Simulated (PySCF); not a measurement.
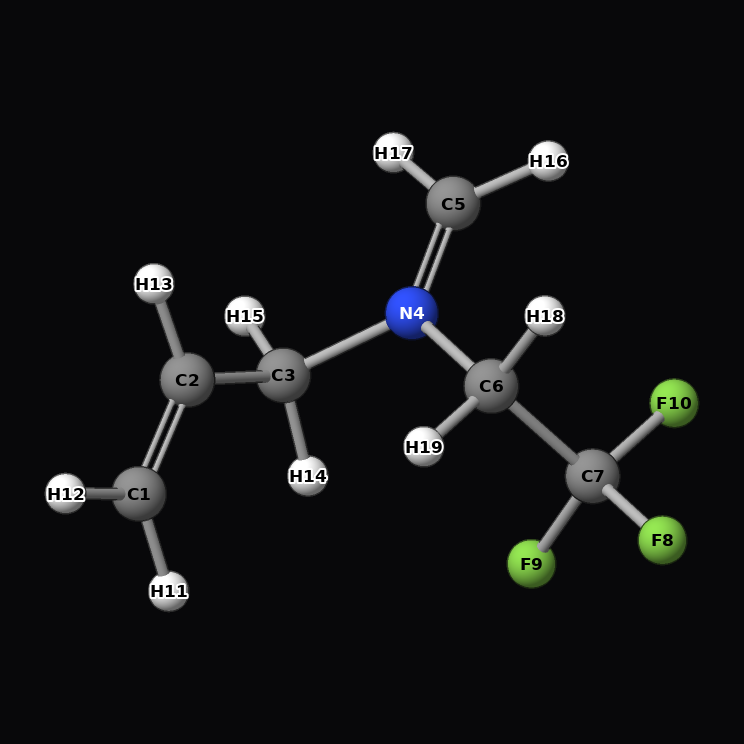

The questions are on isotropic NMR shieldings of the C atoms. The species has charge +1 and is a spin singlet. Computed geometry: PBE0-D3(BJ)/def2-SVP optimisation. No frequency run is at hand to confirm it as a minimum. Level of theory: GIAO PBE0/pcSseg-1 NMR shielding, non-relativistic, IEF-PCM acetonitrile (PySCF 2.14.0).

### Which C atom is the most shielded (lowest chemical shift)?

C6 (126.8 ppm).

### Which C atom is the least shielded (highest chemical shift)?

C5 (−5.0 ppm).

### How wide is the range of C shifts?

131.8 ppm.

List the isotropic NMR shieldings of the C atoms.

| atom | σ (ppm) |
| --- | --- |
| C1 | 42.8 |
| C2 | 47.2 |
| C3 | 114.1 |
| C5 | −5.0 |
| C6 | 126.8 |
| C7 | 58.2 |

Run time: the PBE0/pcSseg-1 NMR shielding run behind this (19 atoms in its input) took 27 s of wall time on one thread (processor not recorded).
